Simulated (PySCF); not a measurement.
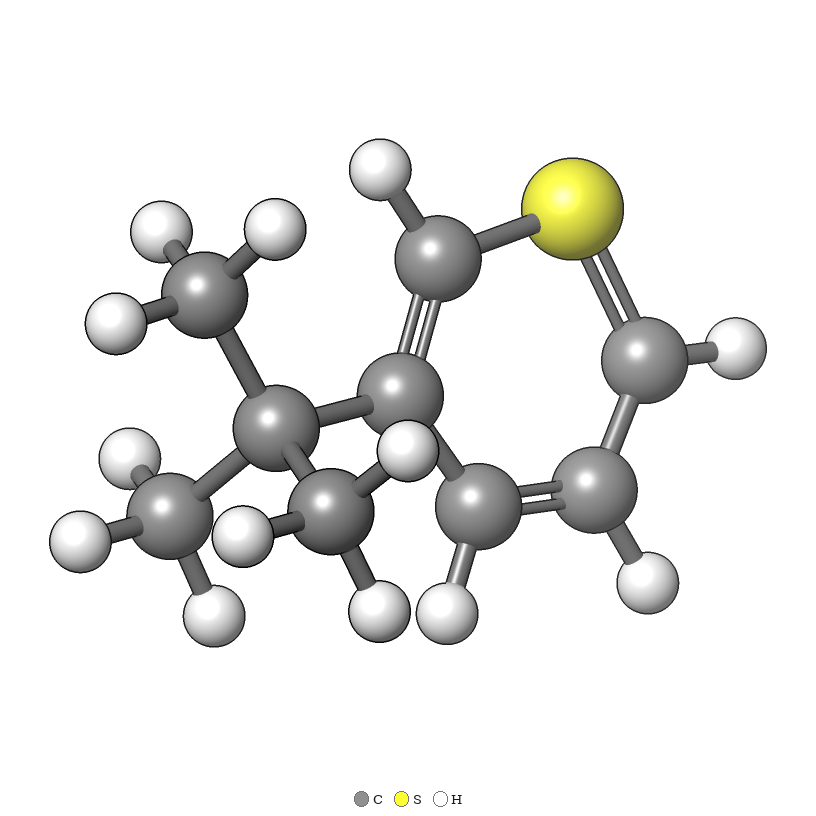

The species has charge +1 and is a spin singlet. The geometry was computed by an optimisation with PBE0-D3(BJ)/def2-SVP. No frequency run is at hand to confirm it as a minimum.

Draw it as a skeletal formula.

SMILES: CC(C)(C)c1ccc[s+]c1

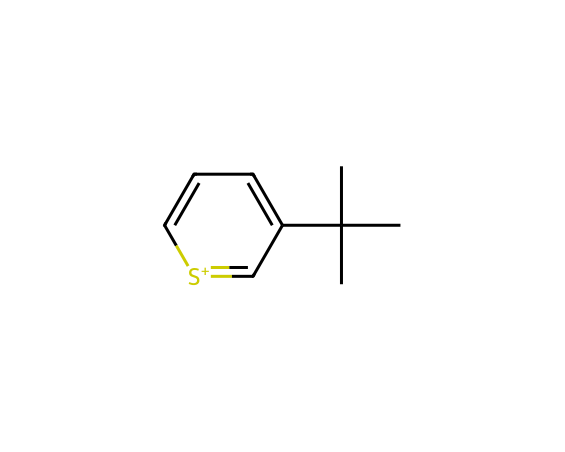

Run time: the PBE0-D3(BJ)/def2-SVP geometry optimisation behind this (23 atoms in its input) took 5.7 min of wall time on one thread of Arm Neoverse V1, with a peak memory of 1 GiB. The host was shared with other jobs.
